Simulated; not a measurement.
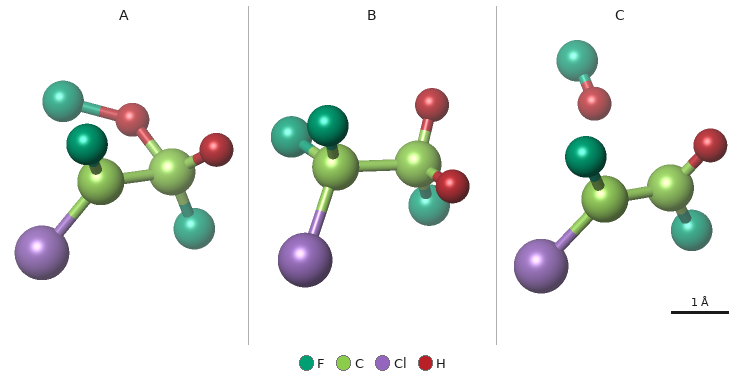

Three geometries of C₂H₂ClF₃: a saddle point and the two minima that it joins, in shuffled order. The picture is a ball-and-stick view, seen at a tilt. Sticks join atoms that are closer than about 1.2 times the sum of their covalent radii (a little more with hydrogen).

Stationary points at PBE0-D4/def2-TZVP, single-point energies with CAM-B3LYP-D4, wB97M-V, RPA@PBE, BHLYP-D4, PBE-QIDH, B97M-V (def2-TZVPP where no basis is named). The energies are electronic, without zero-point or thermal terms, and both ends are the minima reached downhill from the saddle, with any fragments still in contact.

Which frame is the transition state, what reaction does it lead through, and what barrier is to be expected?

Answer. Frame A is the saddle point. Counted by bonded pieces, B holds C₂H₂ClF₃ and C holds C₂HClF₂ + HF. From B over the saddle to C, a bond forms: F–H (2.58 → 1.27 → 0.93 Å). Bonds break: C–F (1.34 → 1.99 → 3.25 Å), C–H (1.09 → 1.31 → 2.26 Å). The saddle has one imaginary mode, 1819i cm⁻¹. With CAM-B3LYP-D4 the barrier is 75.1 kcal/mol from B and 48.1 kcal/mol from C, and C lies 27.0 kcal/mol above B.

```
       level  barrier from B (kcal/mol)  barrier from C (kcal/mol)  C less B (kcal/mol)
CAM-B3LYP-D4                       75.1                       48.1                 27.0
     wB97M-V                       75.2                       47.9                 27.3
     RPA@PBE                       76.3                       50.5                 25.8
    BHLYP-D4                       82.0                       53.9                 28.1
    PBE-QIDH                       79.4                       51.0                 28.4
      B97M-V                       73.2                       46.5                 26.7
```

Time and hardware: 21 timed runs behind this (inputs of 8 atoms) took 2.6 s to 2.3 min of wall time each (median 6 s), on 4 threads of virtual AMD Turin. Among them: BHLYP-D4/def2-TZVPP (3 runs), 2.6 to 2.8 s each; CAM-B3LYP-D4/def2-TZVPP (3 runs), 2.7 to 3.3 s each; B97M-V/def2-TZVPP (3 runs), 6 to 6.5 s each; wB97M-V/def2-TZVPP (3 runs), 6.5 to 7.5 s each; PBE0-D4/def2-TZVP vibrational analysis (3 runs), 1.7 to 2.3 min each. This isn't a like-for-like benchmark. The hosts were shared with other jobs. The program was a development build.
